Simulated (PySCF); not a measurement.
**Run report: C5H10GeO, NMR shielding calculation**

System: C5H10GeO.
Method: GIAO mPW1PW91/STO-3G NMR shielding, non-relativistic, gas phase (PySCF 2.14.0).

The geometry comes from this level: GFN2-xTB. Figures and captions count atoms from 1; the log counts them from 0 in places.

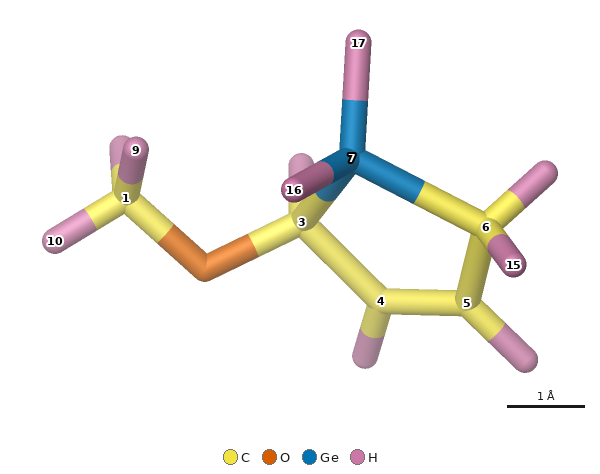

Figure 1. The input geometry (stick view, seen at a tilt; atoms are numbered from 1 in the order of the input). Sticks mark near contacts.

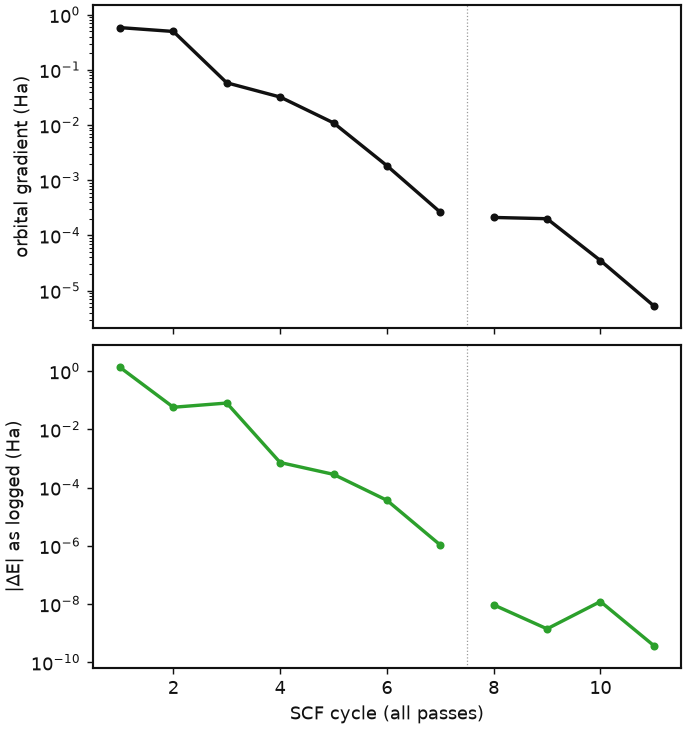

Figure 2. Convergence of the self-consistent field: orbital gradient and size of the energy change against the SCF cycle. The dotted line marks the change from a coarse to the final integration grid. The first 7 cycles use a coarse grid, the final grid takes over at cycle 8, and the field converges after 11 cycles in all.

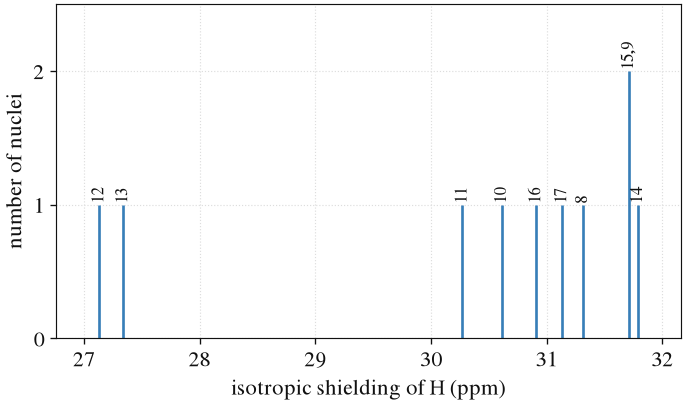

Figure 3. Isotropic shieldings of the hydrogen nuclei in this fixed geometry, labelled by atom number; shielding grows to the right, so chemical shift grows to the left. The least shielded is H12 (27.1 ppm), the most shielded H14 (31.8 ppm).

The input and output of the run follow.

## Input
```
{"job": {"kind": "nmr", "xc": "mPW1PW91", "basis": "STO-3G", "pop": false}, "charge": 0, "multiplicity": 1}
C      2.630641    -0.425249     0.246786
O      1.660909    -0.024478    -0.673231
C      0.376049    -0.506794    -0.343838
C     -0.583566    -0.175487    -1.447715
C     -1.762579     0.359773    -1.176840
C     -2.169647     0.646051     0.237686
Ge    -0.492819     0.362100     1.258755
H      2.729607    -1.518456     0.273519
H      2.375899    -0.076154     1.261169
H      3.572611     0.019778    -0.067183
H      0.422427    -1.603661    -0.223932
H     -0.256273    -0.382256    -2.455045
H     -2.466240     0.597498    -1.962731
H     -2.947689    -0.053550     0.550156
H     -2.594985     1.646900     0.319142
H      0.159626     1.644347     1.702597
H     -0.660970    -0.498331     2.490795
```

The first line tells a small driver script what to run in PySCF; the rest is the geometry in Å.

Command:
```bash
OMP_NUM_THREADS=1 python <driver script> task.json out
```

## Output
```
coarse grid: 63216 points
cycle   1  E = -2321.4457348408  dE = -1.341e+00  |g| = 5.845e-01  |ddm| = 5.214e+00
cycle   2  E = -2321.5028202785  dE = -5.709e-02  |g| = 4.975e-01  |ddm| = 1.827e+00
cycle   3  E = -2321.5825081189  dE = -7.969e-02  |g| = 5.845e-02  |ddm| = 8.099e-01
cycle   4  E = -2321.5832315795  dE = -7.235e-04  |g| = 3.229e-02  |ddm| = 1.075e-01
cycle   5  E = -2321.5835149706  dE = -2.834e-04  |g| = 1.098e-02  |ddm| = 4.927e-02
cycle   6  E = -2321.5835514556  dE = -3.649e-05  |g| = 1.840e-03  |ddm| = 1.546e-02
cycle   7  E = -2321.5835525180  dE = -1.062e-06  |g| = 2.641e-04  |ddm| = 2.714e-03
final grid: 134008 points
cycle   8  E = -2321.5835257804  dE = -9.348e-09  |g| = 2.123e-04  |ddm| = 6.534e-04
cycle   9  E = -2321.5835257818  dE = -1.402e-09  |g| = 2.013e-04  |ddm| = 5.366e-04
cycle  10  E = -2321.5835257939  dE = -1.216e-08  |g| = 3.516e-05  |ddm| = 2.797e-04
cycle  11  E = -2321.5835257943  dE = -3.733e-10  |g| = 5.310e-06  |ddm| = 4.717e-05
converged SCF energy = -2321.5835257943

GIAO shielding tensors (ppm)
atom      isotropic    diamagn.    paramagn.     s11        s22        s33       span
  0 C      184.463     246.561     -62.098    157.711    163.646    232.031     74.320
  1 O      365.142     375.131      -9.989    341.838    352.115    401.472     59.634
  2 C      168.977     249.258     -80.281    128.165    162.543    216.224     88.059
  3 C      124.141     254.040    -129.899     44.691    134.690    193.042    148.351
  4 C      122.392     253.086    -130.694     43.000    128.747    195.429    152.429
  5 C      219.852     245.999     -26.147    206.416    211.770    241.370     34.955
  6 Ge    2103.166    2732.704    -629.538   1984.498   2082.814   2242.187    257.690
  7 H       31.313      30.529       0.785     27.438     28.485     38.017     10.579
  8 H       31.730      32.023      -0.293     26.724     32.592     35.874      9.150
  9 H       30.612      29.129       1.484     25.992     26.969     38.876     12.884
 10 H       30.271      33.385      -3.113     25.989     28.818     36.007     10.018
 11 H       27.130      31.311      -4.180     23.325     28.271     29.796      6.472
 12 H       27.337      30.099      -2.762     23.849     27.454     30.708      6.859
 13 H       31.789      30.283       1.506     25.930     28.034     41.402     15.472
 14 H       31.691      30.035       1.655     25.453     27.940     41.679     16.227
 15 H       30.909      33.517      -2.608     24.929     26.108     41.689     16.760
 16 H       31.133      33.070      -1.937     25.371     25.829     42.200     16.829
```

## Results in brief

```json
{"quantity": "outcome", "value": "converged"}
{"quantity": "total energy", "value": "−2321.583526 hartree"}
{"quantity": "HOMO", "value": "−3.74 eV"}
{"quantity": "LUMO", "value": "3.64 eV"}
{"quantity": "dipole moment", "value": "1.27 D"}
{"quantity": "isotropic shielding, C", "value": "122.4 to 219.9 ppm"}
{"quantity": "isotropic shielding, O", "value": "365.1 ppm"}
{"quantity": "isotropic shielding, Ge", "value": "2103.2 ppm"}
{"quantity": "isotropic shielding, H", "value": "27.1 to 31.8 ppm"}
{"quantity": "hardware", "value": "1 CPU thread, shared host"}
{"quantity": "wall time", "value": "6.8 s"}
{"quantity": "peak memory", "value": "0.46 GiB"}
```

## Notes

Settings chosen away from the usual ones: mPW1PW91/STO-3G. Spin–orbit coupling is left out, which matters for the heavy atoms.

Hardware: one thread of Intel Xeon Platinum 8488C. The machine was shared with other jobs.
